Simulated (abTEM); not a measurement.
# Monolayer HfSeS in a transmission electron microscope

Monolayer HfSeS (HfS₂ with one face made of Se), with a = 3.714 Å in the plane. Simulated picture (abTEM, multislice) for a parallel beam of 60 keV electrons through the single layer, with a spherical aberration of −8.0 µm and a 35 mrad aperture. Underfocus counts as positive. On the right, the intensity at the marked columns in five pictures at separate settings of the focus.

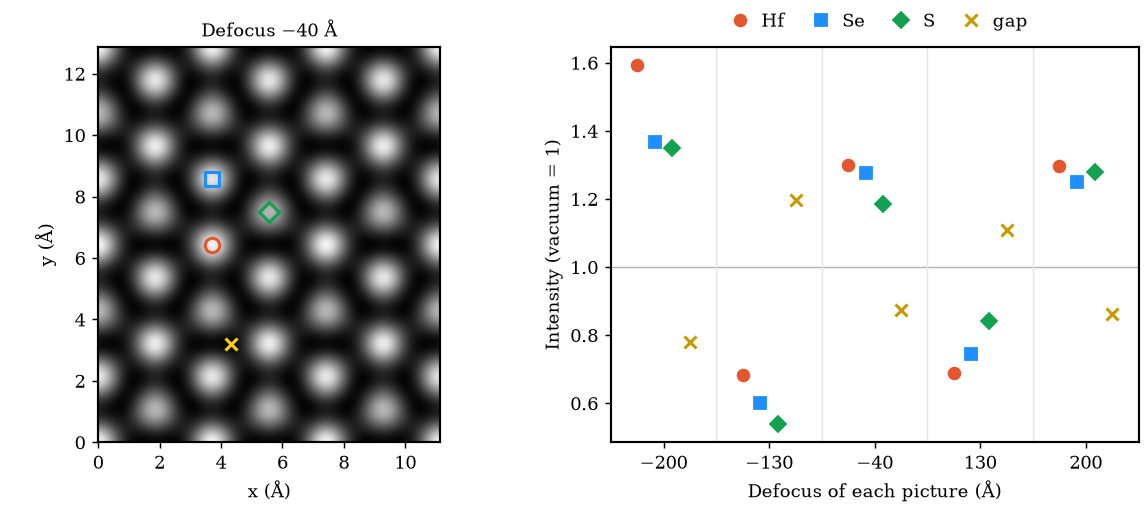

The Hf column is dark at a defocus of −130 Å (0.68 of the vacuum level) and bright at −200 Å (1.59). Whether atoms look dark or bright is a matter of focus, which is why such pictures are read beside a simulation. In the picture shown, the darkest of these places is the gap between the columns (0.87) and the brightest the Hf column (1.30).

The run (abTEM, HRTEM image, HfSeS) took 5.6 s on 1 thread of Arm Neoverse V1, shared host.
